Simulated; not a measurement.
## Cl on W(110): change of the work function

How does Cl on the longbridge site change the work function of W(110) as the layer fills?

Program: an electronic-structure code. Level of theory: plane-wave DFT, PBE, built-in PAW. Results are calculated unless marked as measured.

## 1. Set-up

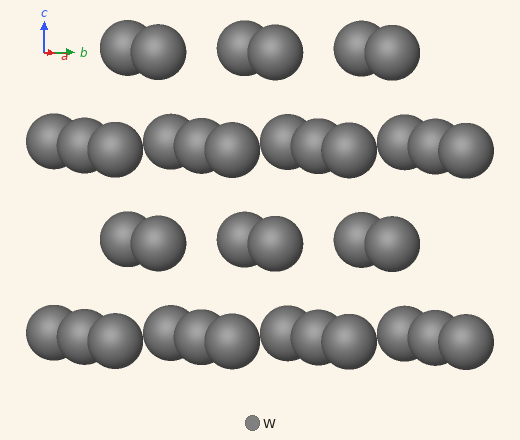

The starting structure, seen from the side, with the c axis up (tungsten grey). 2×3×1 cells are drawn. Some periodic images of atoms are drawn too.

The cell holds 4 atoms: 4 W. Cell: a = 2.737 Å, b = 2.737 Å, c = 24.703 Å, α = 90.0°, β = 90.0°, γ = 70.5°. Vacuum lies along c.

## 2. The clean slab

The bare slab comes first, as the zero from which every change is counted. The two lowest layers are held at bulk places and the upper ones relax. The dipole correction removes the false field that a one-sided slab makes across the periodic vacuum, so each face gets a flat vacuum level of its own.

input.yaml reads:

```yaml
crystal:
  lattice:
    - [2.2344574285, -1.58, 0.0]
    - [2.2344574285, 1.58, 0.0]
    - [0.0, 0.0, 24.7033722856]
  atoms:
    - { symbol: W, position: [0.0, 0.0, 0.3643227287] }
    - { symbol: W, position: [0.5, 0.5, 0.4547742429] }
    - { symbol: W, position: [0.0, 0.0, 0.5452257571] }
    - { symbol: W, position: [0.5, 0.5, 0.6356772713] }
kpoints:
  mp_grid: { grid: [12, 12, 1] }
hamiltonian:
  xc: pbe
scf:
  occupations: { method: fermi_dirac, width: 0.1 }
  convergence: { dr2_threshold: 1.0e-08 }
efield:
  axis: 3
  dipole_correction: true
  ramp_position: 0.97
  ramp_width: 0.06
relax:
  f_tol: 0.02
  max_steps: 60
  constraints: [{ sites: [0, 1] }]
output:
  write_potential: true
  write_density: true
  volumetric_format: npy
```

On the command line:

```
$ dft run input.yaml --threads 4 --pin off --max-ram 6144MiB --backend cpu --events-out ev --progress --plain --runs-dir out
```

Numbers of over 12 decimals in the logs are rounded to 6 here.

Log:

```text
Engine: dft, aarch64-unknown-linux-gnu
Pseudopotentials: kind: paw
Pseudopotential: W, paw, valence charge 14, recommended cutoff 420 eV (normal), W.paw
Functional definition: PBE
  parameter kappa = 0.804
  parameter beta = 0.066725
  exchange = pbe_x(kappa = kappa, mu = beta*pi^2/3)
  correlation = pbe_c(beta = beta)
Crystal: 4 atoms, lattice volume = 174.428 Å³
Basis set: ecut = 420 eV, 3461 PW (Γ), exchange–correlation on 40×40×360 points (8 copies of the dense FFT grid, shifted against one another)
Bands: 34, of which v1, the nominal top of the filled ones, is band 28 counted from 1 (27 counted from 0)
Symmetry: 4 space group operations
k-points: 43 of 144
Non-local potential: W, projectors of the file, l = 0: 3, l = 1: 2, l = 2: 2, l = 3: 1
PAW form: soft (Blöchl's): semilocal exchange-correlation on the pseudo side does not see the compensation charge
PAW one-centre angular grid: W, 590 points (default); XC on 64 Gauss nodes
Initial density: superposition of atomic densities (neutral atoms: chi_scale 0, normalization atom), corrected by the library's trained network
Initial wavefunctions: pseudopotential atomic-orbital guess
Functional: x = pbe(κ = 0.804, μ = 0.219515), c = pbe(β = 0.066725)
SCF iter   1: F=—  HF=-41536.547941 eV  |F-HF|=—  |Δ(HF+E_count)|=         —  Δρ=9.69e-3  dr2=1.99e0  ethr=1.77e-3  p=0.000 e·Å  D=4.83e-14 V/Å  ΔV_dip=-0.00 eV  dr2_dipole=2.75e-7  V_vac-E_F(+/−)=5.06/5.06 eV  ⟨swp⟩=7.9  Hψ=15776  notcnv=0  defer=16
efield: sawtooth ramp at fractional position 0.9700 (set: `efield.ramp_position`, or a place that a band, a saddle search or an elastic batch's reference lends), width 0.0600; the density the first Hamiltonian is built on has a dipole p = 0.000 e·Å; the dipole correction subtracts the counter field D = 4.83e-14 V/Å, which shifts the + side's vacuum level by -0.00 eV against the − side's; the planar-averaged density in the ramp window peaks in size at 1.1e-5 e/Å³
automatic band count: the SCF goes on with 40 bands, as 34 were too few: the levels above may hold too much charge
preconditioner: auto → LDOS  [metal: Δε(μ)=0.044 eV  Ē_g=6.098 eV  σ=0.100 eV  W_gap=0.11  n_scr=16 (ndim 8)  ℏωp=13.8 eV  f_vac=0.562  D(μ)=3.18/eV (n_scr^D=14)  β→1.0]
SCF iter   2: F=—  HF=-41536.463453 eV  |F-HF|=—  |Δ(HF+E_count)|=   8.45e-2  Δρ=3.80e-3  dr2=1.53e-1  ethr=1.77e-3  p=-0.000 e·Å  D=-1.41e-5 V/Å  ΔV_dip=0.00 eV  dr2_dipole=9.41e-8  V_vac-E_F(+/−)=4.91/4.91 eV  ⟨swp⟩=2.0  Hψ=2409  notcnv=0  defer=46
SCF iter   3: F=—  HF=-41536.454051 eV  |F-HF|=—  |Δ(HF+E_count)|=   9.40e-3  Δρ=7.33e-4  dr2=4.77e-3  ethr=2.73e-4  p=-0.000 e·Å  D=-5.84e-6 V/Å  ΔV_dip=0.00 eV  dr2_dipole=2.39e-8  V_vac-E_F(+/−)=4.90/4.90 eV  ⟨swp⟩=1.9  Hψ=2195  notcnv=0  defer=48
SCF iter   4: F=—  HF=-41536.453642 eV  |F-HF|=—  |Δ(HF+E_count)|=   4.09e-4  Δρ=2.26e-4  dr2=2.83e-4  ethr=8.51e-6  p=-0.000 e·Å  D=-2.80e-6 V/Å  ΔV_dip=0.00 eV  dr2_dipole=3.72e-9  V_vac-E_F(+/−)=4.90/4.90 eV  ⟨swp⟩=2.2  Hψ=2210  notcnv=0  defer=48
SCF iter   5: F=—  HF=-41536.453616 eV  |F-HF|=—  |Δ(HF+E_count)|=   2.57e-5  Δρ=8.21e-5  dr2=9.88e-6  ethr=5.05e-7  p=-0.000 e·Å  D=-1.58e-6 V/Å  ΔV_dip=0.00 eV  dr2_dipole=4.44e-10  V_vac-E_F(+/−)=4.90/4.90 eV  ⟨swp⟩=2.8  Hψ=2489  notcnv=0  defer=48
SCF iter   6: F=—  HF=-41536.453677 eV  |F-HF|=—  |Δ(HF+E_count)|=   6.09e-5  Δρ=1.85e-5  dr2=1.78e-6  ethr=1.76e-8  p=-0.000 e·Å  D=-3.96e-7 V/Å  ΔV_dip=0.00 eV  dr2_dipole=1.10e-14  V_vac-E_F(+/−)=4.90/4.90 eV  ⟨swp⟩=3.0  Hψ=2816  notcnv=0  defer=46
SCF iter   7: F=—  HF=-41536.453677 eV  |F-HF|=—  |Δ(HF+E_count)|=   1.78e-7  Δρ=5.89e-6  dr2=9.96e-8  ethr=3.18e-9  p=-0.000 e·Å  D=-1.01e-7 V/Å  ΔV_dip=0.00 eV  dr2_dipole=1.15e-12  V_vac-E_F(+/−)=4.90/4.90 eV  ⟨swp⟩=2.1  Hψ=2209  notcnv=0  defer=46
SCF iter   8: F=—  HF=-41536.453677 eV  |F-HF|=—  |Δ(HF+E_count)|=   1.72e-7  Δρ=2.09e-6  dr2=1.13e-8  ethr=1.79e-11  p=-0.000 e·Å  D=-5.65e-8 V/Å  ΔV_dip=0.00 eV  dr2_dipole=6.97e-14  V_vac-E_F(+/−)=4.90/4.90 eV  ⟨swp⟩=12.3  Hψ=12536  notcnv=0
SCF iter   9: F=-41536.453677 eV  HF=-41536.453677 eV  |F-HF|=2.90e-9  |Δ(HF+E_count)|=   2.45e-9  Δρ=6.34e-7  dr2=1.02e-9  ethr=1.79e-11  p=-0.000 e·Å  D=-1.55e-8 V/Å  ΔV_dip=0.00 eV  dr2_dipole=4.30e-15  V_vac-E_F(+/−)=4.90/4.90 eV  ⟨swp⟩=10.8  Hψ=10717  notcnv=0
SCF 1 converged in 9 iterations: F = -41536.453677 eV  dr2 = 1.02e-9
  greatest PAW one-centre occupation: 1.000 electrons in one spin orbital (limit 2), on the W atom at site 0 (counted from 0), in its partial waves of l = 0
relax step   1: F+E_penalty+E_count = -41536.45367728 eV  Δ(F+E_penalty+E_count) = +0.000e0 eV  max|allowed force component| = 6.535e-1 eV/Å  Δτ_max = 0.0000 Å  (9 SCF iters, accepted)
Bands: 40, of which v1, the nominal top of the filled ones, is band 28 counted from 1 (27 counted from 0)
Initial density: handed on by an earlier stage of this run
Initial wavefunctions: those handed on with the density
iter 1 solved again at ethr=9.58e-4 eV; its pass at ethr=3.10e-3 eV (dr2=5.36e-1 eV) is discarded
SCF iter   1: F=—  HF=-41536.451060 eV  |F-HF|=—  |Δ(HF+E_count)|=         —  Δρ=7.55e-3  dr2=5.51e-1  ethr=9.58e-4  p=-0.000 e·Å  D=-4.98e-7 V/Å  ΔV_dip=0.00 eV  dr2_dipole=8.25e-2  V_vac-E_F(+/−)=4.92/4.92 eV  ⟨swp⟩=1.6  Hψ=6453  notcnv=0  defer=49
efield: sawtooth ramp at fractional position 0.9700 (set: `efield.ramp_position`, or a place that a band, a saddle search or an elastic batch's reference lends), width 0.0600; the density the first Hamiltonian is built on has a dipole p = -0.000 e·Å; the dipole correction subtracts the counter field D = -4.98e-7 V/Å, which shifts the + side's vacuum level by +0.00 eV against the − side's; the planar-averaged density in the ramp window peaks in size at 4.2e-6 e/Å³
preconditioner: auto → LDOS  [metal: Δε(μ)=0.008 eV  Ē_g=6.108 eV  σ=0.100 eV  W_gap=0.02  n_scr=16 (ndim 8)  ℏωp=13.8 eV  f_vac=0.561  D(μ)=3.03/eV (n_scr^D=12)  β→1.0]
SCF iter   2: F=—  HF=-41536.439067 eV  |F-HF|=—  |Δ(HF+E_count)|=   1.20e-2  Δρ=5.12e-3  dr2=1.98e-1  ethr=9.58e-4  p=0.007 e·Å  D=7.37e-3 V/Å  ΔV_dip=-0.18 eV  dr2_dipole=2.51e-3  V_vac-E_F(+/−)=4.72/4.90 eV  ⟨swp⟩=2.7  Hψ=2768  notcnv=0  defer=49
SCF iter   3: F=—  HF=-41536.411540 eV  |F-HF|=—  |Δ(HF+E_count)|=   2.75e-2  Δρ=1.14e-3  dr2=8.39e-3  ethr=3.53e-4  p=0.005 e·Å  D=5.11e-3 V/Å  ΔV_dip=-0.13 eV  dr2_dipole=6.86e-5  V_vac-E_F(+/−)=4.79/4.91 eV  ⟨swp⟩=2.4  Hψ=2949  notcnv=0  defer=49
[...]
SCF iter   4: F=—  HF=-41536.466247 eV  |F-HF|=—  |Δ(HF+E_count)|=   1.02e-3  Δρ=1.79e-4  dr2=1.18e-4  ethr=9.14e-6  p=0.004 e·Å  D=3.68e-3 V/Å  ΔV_dip=-0.09 eV  dr2_dipole=5.74e-7  V_vac-E_F(+/−)=4.81/4.90 eV  ⟨swp⟩=2.5  Hψ=2483  notcnv=0  defer=49
SCF iter   5: F=—  HF=-41536.466260 eV  |F-HF|=—  |Δ(HF+E_count)|=   1.35e-5  Δρ=5.43e-5  dr2=8.97e-6  ethr=2.11e-7  p=0.003 e·Å  D=3.19e-3 V/Å  ΔV_dip=-0.08 eV  dr2_dipole=8.65e-7  V_vac-E_F(+/−)=4.82/4.90 eV  ⟨swp⟩=2.2  Hψ=2723  notcnv=0  defer=49
SCF iter   6: F=—  HF=-41536.466316 eV  |F-HF|=—  |Δ(HF+E_count)|=   5.58e-5  Δρ=1.68e-5  dr2=2.41e-6  ethr=1.60e-8  p=0.003 e·Å  D=2.93e-3 V/Å  ΔV_dip=-0.07 eV  dr2_dipole=2.53e-8  V_vac-E_F(+/−)=4.83/4.90 eV  ⟨swp⟩=2.8  Hψ=3011  notcnv=0  defer=49
SCF iter   7: F=—  HF=-41536.466316 eV  |F-HF|=—  |Δ(HF+E_count)|=   9.87e-8  Δρ=6.68e-6  dr2=1.22e-7  ethr=4.30e-9  p=0.003 e·Å  D=2.81e-3 V/Å  ΔV_dip=-0.07 eV  dr2_dipole=1.60e-9  V_vac-E_F(+/−)=4.83/4.90 eV  ⟨swp⟩=2.0  Hψ=2145  notcnv=0  defer=49
SCF iter   8: F=—  HF=-41536.466316 eV  |F-HF|=—  |Δ(HF+E_count)|=   1.35e-7  Δρ=2.67e-6  dr2=2.96e-8  ethr=2.18e-10  p=0.003 e·Å  D=2.77e-3 V/Å  ΔV_dip=-0.07 eV  dr2_dipole=8.00e-10  V_vac-E_F(+/−)=4.83/4.90 eV  ⟨swp⟩=3.0  Hψ=3071  notcnv=0  defer=49
SCF iter   9: F=-41536.466316 eV  HF=-41536.466316 eV  |F-HF|=3.74e-9  |Δ(HF+E_count)|=   1.98e-8  Δρ=7.34e-7  dr2=1.32e-9  ethr=1.79e-11  p=0.003 e·Å  D=2.76e-3 V/Å  ΔV_dip=-0.07 eV  dr2_dipole=5.96e-13  V_vac-E_F(+/−)=4.83/4.90 eV  ⟨swp⟩=11.1  Hψ=11214  notcnv=0
SCF 3 converged in 9 iterations: F = -41536.466316 eV  dr2 = 1.32e-9
relax step   3: F+E_penalty+E_count = -41536.46631625 eV  Δ(F+E_penalty+E_count) = -1.264e-2 eV  max|allowed force component| = 9.000e-2 eV/Å  Δτ_max = 0.0345 Å  (9 SCF iters, accepted)
SCF iter   1: F=—  HF=-41536.467006 eV  |F-HF|=—  |Δ(HF+E_count)|=         —  Δρ=7.95e-4  dr2=4.51e-3  ethr=1.73e-4  p=0.003 e·Å  D=2.76e-3 V/Å  ΔV_dip=-0.07 eV  dr2_dipole=5.29e-4  V_vac-E_F(+/−)=4.83/4.90 eV  ⟨swp⟩=2.1  Hψ=2956  notcnv=0  defer=49
efield: sawtooth ramp at fractional position 0.9700 (set: `efield.ramp_position`, or a place that a band, a saddle search or an elastic batch's reference lends), width 0.0600; the density the first Hamiltonian is built on has a dipole p = 0.003 e·Å; the dipole correction subtracts the counter field D = 2.76e-3 V/Å, which shifts the + side's vacuum level by -0.07 eV against the − side's; the planar-averaged density in the ramp window peaks in size at 2.5e-6 e/Å³
preconditioner: auto → LDOS  [metal: Δε(μ)=0.042 eV  Ē_g=6.069 eV  σ=0.100 eV  W_gap=0.10  n_scr=16 (ndim 8)  ℏωp=13.8 eV  f_vac=0.561  D(μ)=3.08/eV (n_scr^D=14)  β→1.0]
SCF iter   2: F=—  HF=-41536.466782 eV  |F-HF|=—  |Δ(HF+E_count)|=   2.25e-4  Δρ=3.58e-4  dr2=1.22e-3  ethr=8.05e-6  p=0.002 e·Å  D=2.05e-3 V/Å  ΔV_dip=-0.05 eV  dr2_dipole=4.65e-5  V_vac-E_F(+/−)=4.85/4.90 eV  ⟨swp⟩=2.0  Hψ=2582  notcnv=0  defer=49
SCF iter   3: F=—  HF=-41536.466693 eV  |F-HF|=—  |Δ(HF+E_count)|=   8.84e-5  Δρ=1.37e-4  dr2=1.44e-4  ethr=2.17e-6  p=0.002 e·Å  D=2.31e-3 V/Å  ΔV_dip=-0.06 eV  dr2_dipole=1.26e-5  V_vac-E_F(+/−)=4.84/4.90 eV  ⟨swp⟩=2.0  Hψ=2277  notcnv=0  defer=49
SCF iter   4: F=—  HF=-41536.466668 eV  |F-HF|=—  |Δ(HF+E_count)|=   2.55e-5  Δρ=3.26e-5  dr2=6.82e-6  ethr=2.57e-7  p=0.002 e·Å  D=2.20e-3 V/Å  ΔV_dip=-0.05 eV  dr2_dipole=8.20e-7  V_vac-E_F(+/−)=4.84/4.90 eV  ⟨swp⟩=3.4  Hψ=3097  notcnv=0  defer=49
SCF iter   5: F=—  HF=-41536.466723 eV  |F-HF|=—  |Δ(HF+E_count)|=   5.51e-5  Δρ=1.10e-5  dr2=2.53e-7  ethr=1.22e-8  p=0.002 e·Å  D=2.19e-3 V/Å  ΔV_dip=-0.05 eV  dr2_dipole=5.43e-9  V_vac-E_F(+/−)=4.84/4.90 eV  ⟨swp⟩=2.5  Hψ=2375  notcnv=0  defer=49
SCF iter   6: F=—  HF=-41536.466723 eV  |F-HF|=—  |Δ(HF+E_count)|=   2.64e-7  Δρ=4.53e-6  dr2=3.51e-8  ethr=4.52e-10  p=0.002 e·Å  D=2.20e-3 V/Å  ΔV_dip=-0.05 eV  dr2_dipole=1.68e-10  V_vac-E_F(+/−)=4.84/4.90 eV  ⟨swp⟩=2.8  Hψ=3016  notcnv=0  defer=49
SCF iter   7: F=-41536.466723 eV  HF=-41536.466723 eV  |F-HF|=5.69e-9  |Δ(HF+E_count)|=   7.88e-8  Δρ=1.73e-6  dr2=9.35e-9  ethr=1.79e-11  p=0.002 e·Å  D=2.20e-3 V/Å  ΔV_dip=-0.05 eV  dr2_dipole=1.03e-12  V_vac-E_F(+/−)=4.84/4.90 eV  ⟨swp⟩=11.5  Hψ=11409  notcnv=0
SCF 4 converged in 7 iterations: F = -41536.466723 eV  dr2 = 9.35e-9
relax step   4: F+E_penalty+E_count = -41536.46672319 eV  Δ(F+E_penalty+E_count) = -4.069e-4 eV  max|allowed force component| = 1.129e-2 eV/Å  Δτ_max = 0.0139 Å  (7 SCF iters, accepted)
NSCF: frozen V_eff on 43 k-points
the band table was solved once a step of the walk had ended and its energy, with any forces and stress, was formed, with the checks that follow a solve (9071 applications of the Hamiltonian). They found nothing against the state; the energy, forces and stress were not computed again (output.eigenvalues in the input reference)
WARN: The output density's exchange-correlation potential varies sharply where the density is thin. Do not read a vacuum level from v_tot or v_xc, or from such a field of the output density. On a cell that repeats whose density bears no net charge and no dipole along the vacuum's axis use v_es (v_loc + v_h of the components); under efield.dipole_correction with no amplitude use v_es + v_field, which holds any externa [...]
SCF converged after 7 iterations
Free energy (F): -41536.466723 eV
Harris-Foulkes:  -41536.466723 eV  (|F-HF|=5.69e-9)
Internal energy: -41536.366955 eV  (E = F + TS)
E sigma→0 (E₀):  -41536.416839 eV
Entropy (-TS):   -0.099768 eV (-24.942 meV/atom)
Fermi energy:    5.203880 eV
Dipole field:    D = 0.002197 V/Å  (p = 0.002118 e·Å, saw-weighted, corrected)
Work function:   Φ+ = 4.8447 eV   Φ− = 4.8989 eV
Levels:          The Fermi level and band energies are counted from a zero that moves with the ramp; work functions are not
--- Per-component energies (eV) ---
  E_band       = -1291.057248
  E_kinetic    = 1792.505388
  E_local      = -71121.558076  (includes V_loc(G=0)·N_el)
  E_nonlocal   = 4.576205
  E_hartree    = 34741.224890
  E_xc         = -1063.352008
  E_vxc        = -949.335306  (∫ρ·V_xc dr)
  E_paw        = -34249.938995  (= ΣΔE_a)
  E_vpaw       = -499.704010  (= ΣTr[D̂ρ^β])
  E_aug_tail   = -0.000235  (compensation charges beyond the density's cutoff)
  E_efield     = 0.000002  (sawtooth field / dipole correction)
  E_vefield    = -0.001025  (∫n·V_field dr)
  E_ewald      = 28360.175874
  E_smearing   = -0.099768  (= −TS)
  E_closure    = -0.000000  (closes the sum)
  Σ components = -41536.466723   (vs F -41536.466723, Δ=0.00e0)
--- Forces (eV/Å), atoms counted from 1 ---
  atom   1  W      0.00000000     0.00000000     0.36117714
  atom   2  W      0.00000000    -0.00000000    -0.34159757
  atom   3  W      0.00000000    -0.00000000    -0.00830034
  atom   4  W      0.00000000    -0.00000000    -0.01129449
  max |Σ_I F_I| component: 1.53e-5 eV/Å
--- Band table (eV; the first three rows and the last of 43) ---
  k-point 0: bands = [... 24 lower, 3.7540, 3.7892, 3.9762, 4.5401, 4.8127, 5.7605, 6.0199, 6.9297, ... 8 higher]
  k-point 1: bands = [... 24 lower, 3.5720, 3.7614, 4.1231, 4.4811, 4.8136, 5.3411, 6.2452, 6.7515, ... 8 higher]
  k-point 2: bands = [... 24 lower, 3.3977, 3.5331, 3.9616, 4.3822, 4.9156, 5.2947, 6.6226, 6.6532, ... 8 higher]
  k-point 42: bands = [... 24 lower, 3.7933, 5.7375, 5.8442, 6.2645, 6.3571, 6.8712, 7.2505, 8.8378, ... 8 higher]
--- Relaxed structure (4 steps of the walk, 3 accepted, 0 SCFs on fresh bases) ---
  F+E_penalty+E_count = -41536.46672319 eV   max|allowed force component| = 1.129e-2 eV/Å
  atoms:
    - { symbol: W, position: [0.0, 0.0, 0.3643227287] }
    - { symbol: W, position: [0.5, 0.5, 0.4547742429] }
    - { symbol: W, position: [-6.653931166577865e-19, 6.653931166577865e-19, 0.546759] }
    - { symbol: W, position: [0.5, 0.5, 0.635499] }
```

Elapsed: 35 s, on 4 threads of Arm Neoverse V1, shared host; peak memory 0.56 GiB.

Step by step:

```tsv
step	energy less that of the first step (eV)	largest force component (eV/Å)
1	0.0000	0.6535
2	0.0440	1.3654
3	-0.0126	0.0900
4	-0.0130	0.0113
```

Relaxation step 2 was tried and not accepted.

The run keeps the 4 symmetry operations that it works with, so distortions that break them were not tested.

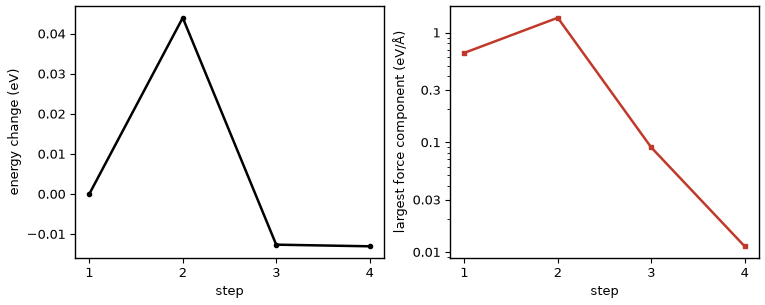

Energy and largest force along the relaxation.

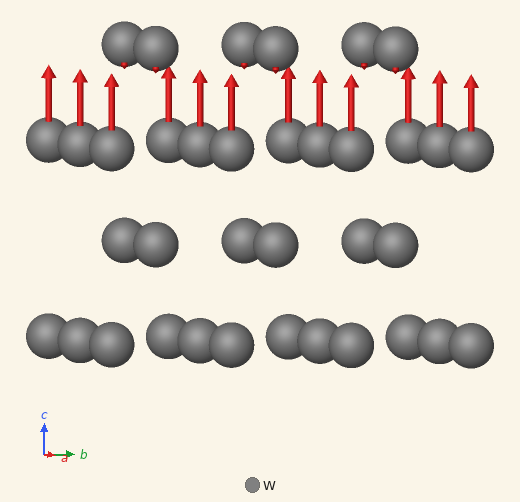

Displacements in the relaxation, exaggerated; the longest in the cell stands for 0.04 Å. 2×3×1 cells are drawn. Some periodic images of atoms are drawn too.

The atoms that moved most (Å):

```tsv
atom	dx	dy	dz	length
W3	0.000	0.000	0.038	0.038
```

Final coordinates:

```xyz
4
Lattice="2.2345 -1.5800 0.0000 2.2345 1.5800 0.0000 0.0000 0.0000 24.7034" Properties=species:S:1:pos:R:3
W     0.0000    0.0000    9.0000
W     2.2345    0.0000   11.2345
W     0.0000    0.0000   13.5068
W     2.2345    0.0000   15.6990
```

Numbers from this step:

- energy at zero smearing: -41536.4168 eV
- work function, upper face: 4.845 eV
- work function, lower face: 4.899 eV
- dipole along the normal: 0.002118 e·Å
- step between the vacuum levels: -0.05428 eV

Running mean over 2.234 Å of the planar mean; the ramp of the sawtooth is left out. The electron's electrostatic potential energy less the Fermi level by z:

```tsv
z (Å)	electron's electrostatic potential energy less the Fermi level (eV)
4	4.90
5	4.89
6	4.75
7	3.30
8	-5.75
9	-12.2
10	-12.6
11	-12.7
12	-12.5
13	-12.6
14	-13.0
15	-12.9
16	-11.5
17	-2.27
18	4.06
19	4.78
20	4.84
21	4.84
```

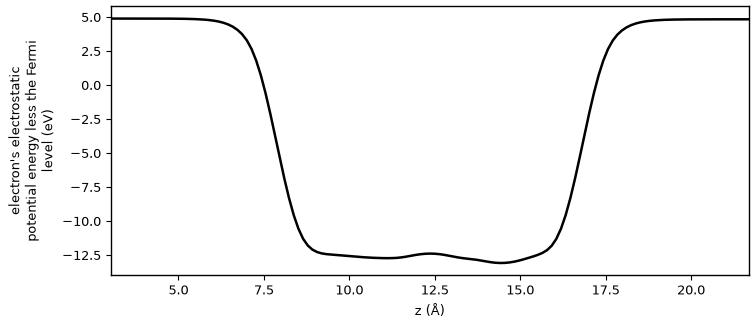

Electron's electrostatic potential energy less the Fermi level against z.

The relaxation took 4 steps and lowered the energy by 0.013 eV; the largest force on the free atoms ends at 0.011 eV/Å.

The work function of the upper face is 4.84 eV.

[end of part 1 of 5]

[Logs are printed without paths, hosts, clocks, repeated set-up lines and the standing remarks that a program may print on its own settings, such as how far it seeks lower states.]

[Hosts, paths, dates, database ids (printed as entryN), source tags and the programs' standing remarks are cut or masked in the printed files.]

[Maps of the electrostatic potential energy from the program leave out the sawtooth potential of an applied field or a dipole correction, so their vacuum need not be flat; planar profiles and work functions include it.]
